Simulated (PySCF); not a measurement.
# CH5B2F: core binding energies at several levels of theory, part 2 of 3

PySCF 2.14.0. Atoms count from 0. The steps go on from the part before.

## (6) Core-electron binding energies: PBE, X2C

The job: settings as JSON, then the geometry in Å.

```
{"job": {"kind": "xps", "xc": "PBE"}, "charge": 0, "multiplicity": 1}
B     -1.261823     0.134794    -0.290562
C      0.038843    -0.643556     0.046637
B      1.190175     0.398389     0.214126
F      2.151584     0.469247    -0.694412
H     -1.774445     0.058839    -1.383305
H     -1.765143     0.863052     0.534858
H     -0.086493    -1.042265     1.072606
H      0.305495    -1.429005    -0.673671
H      1.260339     1.173696     1.141764
```

Level: delta-SCF UKS PBE, pcX-2 on the ionised atom, pcseg-1 elsewhere, spin-free X2C.

The log of the run:

```text
ground state, core basis on atom 0 (B), 112 functions
  cycle   1  E = -190.46747243  |g| = 5.10e-01
  cycle   2  E = -190.37378449  |g| = 8.59e-01
  cycle   3  E = -190.52596495  |g| = 1.16e-01
  cycle   4  E = -190.52833806  |g| = 4.38e-02
  cycle   5  E = -190.52876163  |g| = 5.35e-03
  cycle   6  E = -190.52877146  |g| = 2.28e-03
  cycle   7  E = -190.52877290  |g| = 3.96e-04
  E(ground) = -190.52850886 Eh
hole in B 1s of atom 0
  cycle   1  E = -182.92532937  |g| = 1.16e+00
  cycle   2  E = -180.71317732  |g| = 2.10e+00
  cycle   3  E = -183.12078487  |g| = 6.70e-01
  cycle   4  E = -183.30054261  |g| = 3.27e-01
  cycle   5  E = -183.29729758  |g| = 2.50e-01
  cycle   6  E = -183.33709551  |g| = 5.88e-02
  cycle   7  E = -183.33911519  |g| = 2.37e-02
  cycle   8  E = -183.33935338  |g| = 1.12e-02
  cycle   9  E = -183.33944958  |g| = 3.19e-03
  cycle  10  E = -183.33946087  |g| = 1.01e-03
  cycle  11  E = -183.33946142  |g| = 2.34e-04
  E(ion) = -183.33922273 Eh   <S^2> = 0.8478   hole on atom = 1.000   binding energy = 195.630 eV
ground state, core basis on atom 1 (C), 112 functions
  cycle   1  E = -190.53476030  |g| = 7.15e-02
  cycle   2  E = -190.53472817  |g| = 1.61e-02
  cycle   3  E = -190.53464895  |g| = 2.46e-02
  cycle   4  E = -190.53478986  |g| = 3.36e-03
  cycle   5  E = -190.53479184  |g| = 4.89e-04
  E(ground) = -190.53451048 Eh
hole in C 1s of atom 1
  cycle   1  E = -179.33744373  |g| = 1.52e+00
  cycle   2  E = -178.51866943  |g| = 1.95e+00
  cycle   3  E = -179.83039948  |g| = 4.00e-01
  cycle   4  E = -179.84448207  |g| = 3.74e-01
  cycle   5  E = -179.89025790  |g| = 4.68e-02
  cycle   6  E = -179.89115238  |g| = 5.29e-03
  cycle   7  E = -179.89116651  |g| = 1.53e-03
  cycle   8  E = -179.89116719  |g| = 3.02e-04
  E(ion) = -179.89084864 Eh   <S^2> = 0.7595   hole on atom = 1.000   binding energy = 289.629 eV
ground state, core basis on atom 2 (B), 112 functions
  cycle   1  E = -190.53345950  |g| = 5.77e-02
  cycle   2  E = -190.53340409  |g| = 2.44e-02
  cycle   3  E = -190.53337890  |g| = 2.82e-02
  cycle   4  E = -190.53352767  |g| = 5.64e-03
  cycle   5  E = -190.53353591  |g| = 7.40e-04
  cycle   6  E = -190.53353506  |g| = 1.57e-04
  E(ground) = -190.53340365 Eh
hole in B 1s of atom 2
  cycle   1  E = -182.88681204  |g| = 1.17e+00
  cycle   2  E = -180.74149101  |g| = 2.03e+00
  cycle   3  E = -183.09360483  |g| = 5.07e-01
  cycle   4  E = -183.24090326  |g| = 2.86e-01
  cycle   5  E = -183.26542730  |g| = 2.30e-01
  cycle   6  E = -183.28609581  |g| = 5.25e-02
  cycle   7  E = -183.28726544  |g| = 1.28e-02
  cycle   8  E = -183.28734251  |g| = 4.95e-03
  cycle   9  E = -183.28735434  |g| = 1.25e-03
  cycle  10  E = -183.28735613  |g| = 4.55e-04
  E(ion) = -183.28726039 Eh   <S^2> = 0.7814   hole on atom = 1.000   binding energy = 197.178 eV
ground state, core basis on atom 3 (F), 112 functions
  cycle   1  E = -190.58478013  |g| = 1.40e-01
  cycle   2  E = -190.58400476  |g| = 8.38e-02
  cycle   3  E = -190.58368442  |g| = 9.66e-02
  cycle   4  E = -190.58503546  |g| = 5.55e-03
  cycle   5  E = -190.58504267  |g| = 1.05e-03
  cycle   6  E = -190.58504340  |g| = 2.39e-04
  E(ground) = -190.58511659 Eh
hole in F 1s of atom 3
  cycle   1  E = -164.24969900  |g| = 2.61e+00
  cycle   2  E = -163.84493786  |g| = 2.39e+00
  cycle   3  E = -165.03348937  |g| = 4.67e-01
  cycle   4  E = -165.00481505  |g| = 4.76e-01
  cycle   5  E = -165.14920172  |g| = 4.45e-02
  cycle   6  E = -165.15038491  |g| = 1.39e-02
  cycle   7  E = -165.15048282  |g| = 4.33e-03
  cycle   8  E = -165.15049561  |g| = 9.57e-04
  cycle   9  E = -165.15049575  |g| = 1.34e-04
  E(ion) = -165.15068688 Eh   <S^2> = 0.7539   hole on atom = 1.000   binding energy = 692.106 eV
```

It took 6.8 s on 1 thread of Arm Neoverse V2, shared host; peak memory 0.42 GiB.

The holes in one table. −ε is the ground-state orbital energy:

| hole | stands for | environment | ΔSCF (eV) | −ε (eV) | ⟨S²⟩ |
| --- | --- | --- | --- | --- | --- |
| B1s on B0 | B0 | boron bonded to C, 2 H | 195.63 | 177.5 | 0.848 |
| C1s on C1 | C1 | sp3 CH2 bonded to 2 B | 289.63 | 268.8 | 0.759 |
| B1s on B2 | B2 | boron bonded to C, F, H | 197.18 | 178.7 | 0.781 |
| F1s on F3 | F3 | fluorine bonded to B | 692.11 | 661.0 | 0.754 |

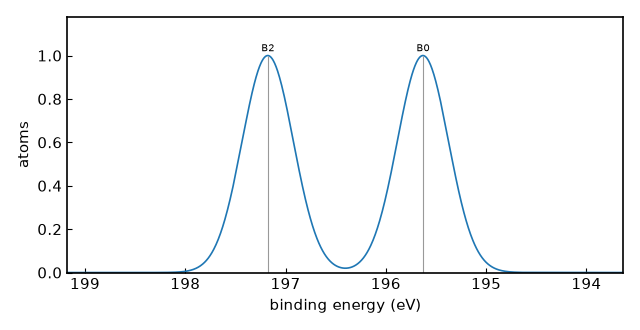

The B1s photoelectron lines, weighted by the number of atoms. Lines are broadened to a width of 0.60 eV (Gaussian).

## (7) X-ray photoelectron lines: HF, X2C

Same as in step 6 but for these lines:

```diff
@@ -1,2 +1,2 @@
-{"job": {"kind": "xps", "xc": "PBE"}, "charge": 0, "multiplicity": 1}
+{"job": {"kind": "xps", "xc": "HF"}, "charge": 0, "multiplicity": 1}
 B     -1.261823     0.134794    -0.290562
```

With the program's defaults for keys left out, this is: delta-SCF UKS HF, pcX-2 on the ionised atom, pcseg-1 elsewhere, spin-free X2C.

The log of the run:

```text
ground state, core basis on atom 0 (B), 112 functions
  cycle   1  E = -189.63304711  |g| = 4.73e-01
  cycle   2  E = -189.68865840  |g| = 2.41e-01
  cycle   3  E = -189.69896320  |g| = 6.00e-02
  cycle   4  E = -189.70011266  |g| = 9.08e-03
  cycle   5  E = -189.70016186  |g| = 2.48e-03
  cycle   6  E = -189.70016704  |g| = 6.81e-04
  cycle   7  E = -189.70016749  |g| = 1.57e-04
  E(ground) = -189.70016749 Eh
hole in B 1s of atom 0
  cycle   1  E = -182.08275061  |g| = 1.14e+00
  cycle   2  E = -182.38191886  |g| = 4.29e-01
  cycle   3  E = -182.46601236  |g| = 1.11e-01
  cycle   4  E = -182.47233147  |g| = 2.28e-02
  cycle   5  E = -182.47296121  |g| = 1.27e-02
  cycle   6  E = -182.47329061  |g| = 5.83e-03
  cycle   7  E = -182.47337822  |g| = 2.14e-03
  cycle   8  E = -182.47339006  |g| = 1.02e-03
  cycle   9  E = -182.47339362  |g| = 4.73e-04
  E(ion) = -182.47339362 Eh   <S^2> = 0.7788   hole on atom = 1.000   binding energy = 196.651 eV
ground state, core basis on atom 1 (C), 112 functions
  cycle   1  E = -189.70710485  |g| = 2.39e-02
  cycle   2  E = -189.70714980  |g| = 2.51e-03
  cycle   3  E = -189.70715168  |g| = 7.89e-04
  cycle   4  E = -189.70715187  |g| = 2.48e-04
  E(ground) = -189.70715187 Eh
hole in C 1s of atom 1
  cycle   1  E = -178.50229561  |g| = 1.49e+00
  cycle   2  E = -178.87111878  |g| = 7.30e-01
  cycle   3  E = -179.04455749  |g| = 9.90e-02
  cycle   4  E = -179.04832506  |g| = 2.26e-02
  cycle   5  E = -179.04870561  |g| = 1.41e-02
  cycle   6  E = -179.04900215  |g| = 6.69e-03
  cycle   7  E = -179.04910631  |g| = 1.48e-03
  cycle   8  E = -179.04911061  |g| = 4.46e-04
  E(ion) = -179.04911061 Eh   <S^2> = 0.7781   hole on atom = 1.000   binding energy = 290.020 eV
ground state, core basis on atom 2 (B), 112 functions
  cycle   1  E = -189.70660645  |g| = 2.99e-02
  cycle   2  E = -189.70673340  |g| = 5.67e-03
  cycle   3  E = -189.70673965  |g| = 2.53e-03
  cycle   4  E = -189.70674091  |g| = 4.25e-04
  E(ground) = -189.70674091 Eh
hole in B 1s of atom 2
  cycle   1  E = -182.04003859  |g| = 1.14e+00
  cycle   2  E = -182.32666032  |g| = 4.55e-01
  cycle   3  E = -182.40668475  |g| = 1.41e-01
  cycle   4  E = -182.41432871  |g| = 3.41e-02
  cycle   5  E = -182.41503439  |g| = 1.36e-02
  cycle   6  E = -182.41532763  |g| = 7.11e-03
  cycle   7  E = -182.41542417  |g| = 3.18e-03
  cycle   8  E = -182.41544555  |g| = 1.34e-03
  cycle   9  E = -182.41545033  |g| = 5.35e-04
  cycle  10  E = -182.41545119  |g| = 2.18e-04
  E(ion) = -182.41545119 Eh   <S^2> = 0.7745   hole on atom = 1.000   binding energy = 198.406 eV
ground state, core basis on atom 3 (F), 112 functions
  cycle   1  E = -189.76251601  |g| = 3.78e-02
  cycle   2  E = -189.76260633  |g| = 7.18e-03
  cycle   3  E = -189.76261317  |g| = 3.96e-03
  cycle   4  E = -189.76261528  |g| = 5.06e-04
  cycle   5  E = -189.76261541  |g| = 1.41e-04
  E(ground) = -189.76261541 Eh
hole in F 1s of atom 3
  cycle   1  E = -163.43999010  |g| = 2.56e+00
  cycle   2  E = -164.11160864  |g| = 1.14e+00
  cycle   3  E = -164.31794083  |g| = 7.81e-02
  cycle   4  E = -164.31943469  |g| = 1.65e-02
  cycle   5  E = -164.31960502  |g| = 6.96e-03
  cycle   6  E = -164.31963887  |g| = 1.92e-03
  cycle   7  E = -164.31964157  |g| = 4.50e-04
  E(ion) = -164.31964157 Eh   <S^2> = 0.7604   hole on atom = 1.000   binding energy = 692.339 eV
```

It took 4.7 s on 1 thread of Arm Neoverse V2, shared host; peak memory 0.42 GiB.

Binding energies by hole, beside the orbital energy of the ground state; the difference holds orbital relaxation and, for a density functional, its self-interaction error:

| hole | stands for | environment | ΔSCF (eV) | −ε (eV) | ⟨S²⟩ |
| --- | --- | --- | --- | --- | --- |
| B1s on B0 | B0 | boron bonded to C, 2 H | 196.65 | 207.3 | 0.779 |
| C1s on C1 | C1 | sp3 CH2 bonded to 2 B | 290.02 | 304.9 | 0.778 |
| B1s on B2 | B2 | boron bonded to C, F, H | 198.41 | 208.6 | 0.775 |
| F1s on F3 | F3 | fluorine bonded to B | 692.34 | 716.3 | 0.760 |

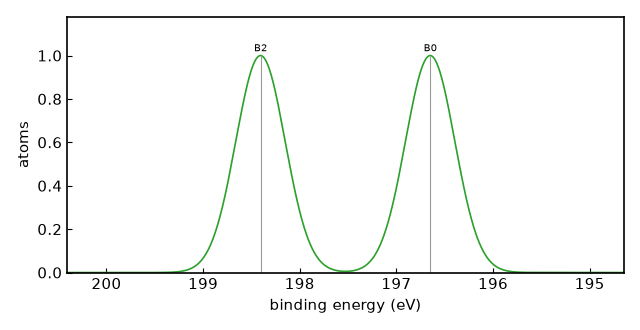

The B1s photoelectron lines, weighted by the number of atoms. Lines are broadened to a width of 0.60 eV (Gaussian).

## (8) Core-electron binding energies: SCAN, X2C

Same as in step 7 but for these lines:

```diff
@@ -1,2 +1,2 @@
-{"job": {"kind": "xps", "xc": "HF"}, "charge": 0, "multiplicity": 1}
+{"job": {"kind": "xps", "basis": "pcX-1"}, "charge": 0, "multiplicity": 1}
 B     -1.261823     0.134794    -0.290562
```

With the program's defaults for keys left out, this is: delta-SCF UKS SCAN, pcX-1 on the ionised atom, pcseg-1 elsewhere, spin-free X2C.

The log of the run:

```text
ground state, core basis on atom 0 (B), 91 functions
  cycle   1  E = -190.62635717  |g| = 5.26e-01
  cycle   2  E = -190.55906036  |g| = 8.09e-01
  cycle   3  E = -190.68301912  |g| = 1.23e-01
  cycle   4  E = -190.68589980  |g| = 2.79e-02
  cycle   5  E = -190.68609252  |g| = 3.98e-03
  cycle   6  E = -190.68609738  |g| = 1.71e-03
  cycle   7  E = -190.68609851  |g| = 4.53e-04
  E(ground) = -190.68421826 Eh
hole in B 1s of atom 0
  cycle   1  E = -183.06466148  |g| = 1.15e+00
  cycle   2  E = -181.15620568  |g| = 1.92e+00
  cycle   3  E = -183.25862521  |g| = 6.50e-01
  cycle   4  E = -183.43752180  |g| = 2.52e-01
  cycle   5  E = -183.44512393  |g| = 1.82e-01
  cycle   6  E = -183.46447295  |g| = 4.63e-02
  cycle   7  E = -183.46575999  |g| = 1.74e-02
  cycle   8  E = -183.46599770  |g| = 8.31e-03
  cycle   9  E = -183.46608612  |g| = 4.69e-03
  cycle  10  E = -183.46612248  |g| = 2.61e-03
  cycle  11  E = -183.46613206  |g| = 6.82e-04
  cycle  12  E = -183.46613262  |g| = 2.11e-04
  E(ion) = -183.46492145 Eh   <S^2> = 0.8626   hole on atom = 1.000   binding energy = 196.447 eV
ground state, core basis on atom 1 (C), 91 functions
  cycle   1  E = -190.68767344  |g| = 2.98e-02
  cycle   2  E = -190.68754856  |g| = 3.43e-02
  cycle   3  E = -190.68783363  |g| = 4.53e-03
  cycle   4  E = -190.68783577  |g| = 3.76e-03
  cycle   5  E = -190.68783842  |g| = 3.82e-04
  E(ground) = -190.68476319 Eh
hole in C 1s of atom 1
  cycle   1  E = -179.46303830  |g| = 1.50e+00
  cycle   2  E = -178.97407039  |g| = 1.68e+00
  cycle   3  E = -179.96886359  |g| = 3.66e-01
  cycle   4  E = -179.99361985  |g| = 2.72e-01
  cycle   5  E = -180.01693189  |g| = 4.05e-02
  cycle   6  E = -180.01752998  |g| = 4.74e-03
  cycle   7  E = -180.01754639  |g| = 1.93e-03
  cycle   8  E = -180.01754987  |g| = 7.32e-04
  cycle   9  E = -180.01755041  |g| = 2.83e-04
  E(ion) = -180.01341997 Eh   <S^2> = 0.7655   hole on atom = 1.000   binding energy = 290.382 eV
ground state, core basis on atom 2 (B), 91 functions
  cycle   1  E = -190.68594732  |g| = 3.48e-02
  cycle   2  E = -190.68576458  |g| = 3.90e-02
  cycle   3  E = -190.68617053  |g| = 5.90e-03
  cycle   4  E = -190.68617561  |g| = 4.07e-03
  cycle   5  E = -190.68617862  |g| = 2.71e-04
  E(ground) = -190.68471711 Eh
hole in B 1s of atom 2
  cycle   1  E = -183.01745167  |g| = 1.15e+00
  cycle   2  E = -181.16906412  |g| = 1.83e+00
  cycle   3  E = -183.21528949  |g| = 4.99e-01
  cycle   4  E = -183.38416550  |g| = 2.06e-01
  cycle   5  E = -183.39144778  |g| = 1.85e-01
  cycle   6  E = -183.40421872  |g| = 4.49e-02
  cycle   7  E = -183.40506547  |g| = 8.96e-03
  cycle   8  E = -183.40511330  |g| = 5.06e-03
  cycle   9  E = -183.40513073  |g| = 2.53e-03
  cycle  10  E = -183.40513701  |g| = 1.00e-03
  cycle  11  E = -183.40513862  |g| = 3.07e-04
  E(ion) = -183.40573904 Eh   <S^2> = 0.7878   hole on atom = 1.000   binding energy = 198.071 eV
ground state, core basis on atom 3 (F), 91 functions
  cycle   1  E = -190.68548628  |g| = 3.60e-02
  cycle   2  E = -190.68546690  |g| = 2.10e-02
  cycle   3  E = -190.68550484  |g| = 1.48e-02
  cycle   4  E = -190.68553546  |g| = 3.02e-03
  cycle   5  E = -190.68553781  |g| = 4.01e-04
  E(ground) = -190.68499501 Eh
hole in F 1s of atom 3
  cycle   1  E = -164.32549464  |g| = 2.57e+00
  cycle   2  E = -164.26545046  |g| = 2.07e+00
  cycle   3  E = -165.14085336  |g| = 3.42e-01
  cycle   4  E = -165.15012770  |g| = 2.60e-01
  cycle   5  E = -165.19378646  |g| = 2.84e-02
  cycle   6  E = -165.19425194  |g| = 5.28e-03
  cycle   7  E = -165.19426648  |g| = 2.36e-03
  cycle   8  E = -165.19426994  |g| = 6.32e-04
  cycle   9  E = -165.19427059  |g| = 1.59e-04
  E(ion) = -165.20075550 Eh   <S^2> = 0.7560   hole on atom = 1.000   binding energy = 693.461 eV
```

Run time: 8.7 s. Hardware: 1 thread of Arm Neoverse V2, shared host; peak memory 0.42 GiB.

Binding energies by hole, beside the orbital energy of the ground state; the difference holds orbital relaxation and, for a density functional, its self-interaction error:

| hole | stands for | environment | ΔSCF (eV) | −ε (eV) | ⟨S²⟩ |
| --- | --- | --- | --- | --- | --- |
| B1s on B0 | B0 | boron bonded to C, 2 H | 196.45 (doubtful) | 180.5 | 0.863 |
| C1s on C1 | C1 | sp3 CH2 bonded to 2 B | 290.38 | 273.1 | 0.766 |
| B1s on B2 | B2 | boron bonded to C, F, H | 198.07 | 181.7 | 0.788 |
| F1s on F3 | F3 | fluorine bonded to B | 693.46 | 666.7 | 0.756 |

Doubtful: the ion did not converge, its hole moved, or its ⟨S²⟩ is well above 0.75.

## (9) Core holes by ΔSCF: SCAN, X2C

Same as in step 8 but for these lines:

```diff
@@ -1,2 +1,2 @@
-{"job": {"kind": "xps", "basis": "pcX-1"}, "charge": 0, "multiplicity": 1}
+{"job": {"kind": "xps", "basis": "def2-TZVP"}, "charge": 0, "multiplicity": 1}
 B     -1.261823     0.134794    -0.290562
```

Method: delta-SCF UKS SCAN, def2-TZVP on the ionised atom, pcseg-1 elsewhere, spin-free X2C.

The log of the run:

```text
ground state, core basis on atom 0 (B), 98 functions
  cycle   1  E = -190.63798267  |g| = 5.30e-01
  cycle   2  E = -190.57108394  |g| = 8.08e-01
  cycle   3  E = -190.69567887  |g| = 1.23e-01
  cycle   4  E = -190.69849814  |g| = 3.01e-02
  cycle   5  E = -190.69872289  |g| = 4.18e-03
  cycle   6  E = -190.69872887  |g| = 1.52e-03
  cycle   7  E = -190.69872896  |g| = 4.98e-04
  E(ground) = -190.69682314 Eh
hole in B 1s of atom 0
  cycle   1  E = -183.07363074  |g| = 1.12e+00
  cycle   2  E = -181.23059314  |g| = 1.77e+00
  cycle   3  E = -183.21616326  |g| = 6.99e-01
  cycle   4  E = -183.42924681  |g| = 2.33e-01
  cycle   5  E = -183.44679036  |g| = 1.71e-01
  cycle   6  E = -183.46160611  |g| = 4.97e-02
  cycle   7  E = -183.46311257  |g| = 1.76e-02
  cycle   8  E = -183.46336208  |g| = 8.07e-03
  cycle   9  E = -183.46349773  |g| = 4.84e-03
  cycle  10  E = -183.46354869  |g| = 3.02e-03
  cycle  11  E = -183.46355811  |g| = 5.90e-04
  cycle  12  E = -183.46355854  |g| = 2.44e-04
  E(ion) = -183.46289500 Eh   <S^2> = 0.8510   hole on atom = 1.000   binding energy = 196.845 eV
ground state, core basis on atom 1 (C), 98 functions
  cycle   1  E = -190.70577866  |g| = 1.67e-02
  cycle   2  E = -190.70573600  |g| = 1.99e-02
  cycle   3  E = -190.70585139  |g| = 1.87e-03
  cycle   4  E = -190.70585108  |g| = 1.89e-03
  cycle   5  E = -190.70585153  |g| = 1.71e-04
  E(ground) = -190.70311528 Eh
hole in C 1s of atom 1
  cycle   1  E = -179.47956310  |g| = 1.47e+00
  cycle   2  E = -179.02183611  |g| = 1.54e+00
  cycle   3  E = -179.95722088  |g| = 4.03e-01
  cycle   4  E = -179.99701235  |g| = 2.74e-01
  cycle   5  E = -180.02087525  |g| = 3.14e-02
  cycle   6  E = -180.02127938  |g| = 5.29e-03
  cycle   7  E = -180.02129959  |g| = 1.97e-03
  cycle   8  E = -180.02130347  |g| = 6.95e-04
  cycle   9  E = -180.02130445  |g| = 2.91e-04
  E(ion) = -180.01717971 Eh   <S^2> = 0.7647   hole on atom = 1.000   binding energy = 290.779 eV
ground state, core basis on atom 2 (B), 98 functions
  cycle   1  E = -190.70427047  |g| = 3.32e-02
  cycle   2  E = -190.70407407  |g| = 4.35e-02
  cycle   3  E = -190.70446338  |g| = 9.49e-03
  cycle   4  E = -190.70447575  |g| = 2.85e-03
  cycle   5  E = -190.70447842  |g| = 4.47e-04
  E(ground) = -190.70292239 Eh
hole in B 1s of atom 2
  cycle   1  E = -183.03409143  |g| = 1.13e+00
  cycle   2  E = -181.23543842  |g| = 1.69e+00
  cycle   3  E = -183.17098057  |g| = 5.62e-01
  cycle   4  E = -183.39504042  |g| = 1.76e-01
  cycle   5  E = -183.39944831  |g| = 1.70e-01
  cycle   6  E = -183.40955405  |g| = 5.95e-02
  cycle   7  E = -183.41111762  |g| = 7.97e-03
  cycle   8  E = -183.41117301  |g| = 3.77e-03
  cycle   9  E = -183.41119158  |g| = 2.03e-03
  cycle  10  E = -183.41119705  |g| = 1.39e-03
  cycle  11  E = -183.41119929  |g| = 3.54e-04
  E(ion) = -183.41244157 Eh   <S^2> = 0.7823   hole on atom = 1.000   binding energy = 198.384 eV
ground state, core basis on atom 3 (F), 98 functions
  cycle   1  E = -190.74468057  |g| = 7.02e-02
  cycle   2  E = -190.74328815  |g| = 1.18e-01
  cycle   3  E = -190.74519533  |g| = 1.03e-02
  cycle   4  E = -190.74521165  |g| = 2.12e-03
  cycle   5  E = -190.74521196  |g| = 4.43e-04
  E(ground) = -190.74470619 Eh
hole in F 1s of atom 3
  cycle   1  E = -164.37928345  |g| = 2.46e+00
  cycle   2  E = -164.35240367  |g| = 1.83e+00
  cycle   3  E = -165.16972921  |g| = 3.77e-01
  cycle   4  E = -165.19615420  |g| = 2.46e-01
  cycle   5  E = -165.23468312  |g| = 3.30e-02
  cycle   6  E = -165.23527886  |g| = 4.74e-03
  cycle   7  E = -165.23529094  |g| = 2.37e-03
  cycle   8  E = -165.23529405  |g| = 6.75e-04
  cycle   9  E = -165.23529360  |g| = 1.60e-04
  E(ion) = -165.24275997 Eh   <S^2> = 0.7558   hole on atom = 1.000   binding energy = 693.943 eV
```

Wall time 9.9 s (1 thread of Arm Neoverse V2, shared host); peak memory 0.42 GiB.

Binding energies by hole, beside the orbital energy of the ground state; the difference holds orbital relaxation and, for a density functional, its self-interaction error:

| hole | stands for | environment | ΔSCF (eV) | −ε (eV) | ⟨S²⟩ |
| --- | --- | --- | --- | --- | --- |
| B1s on B0 | B0 | boron bonded to C, 2 H | 196.85 (doubtful) | 180.6 | 0.851 |
| C1s on C1 | C1 | sp3 CH2 bonded to 2 B | 290.78 | 273.1 | 0.765 |
| B1s on B2 | B2 | boron bonded to C, F, H | 198.38 | 181.8 | 0.782 |
| F1s on F3 | F3 | fluorine bonded to B | 693.94 | 667.1 | 0.756 |

Doubtful: the ion did not converge, its hole moved, or its ⟨S²⟩ is well above 0.75.

(Continued in part 3 of 3.)
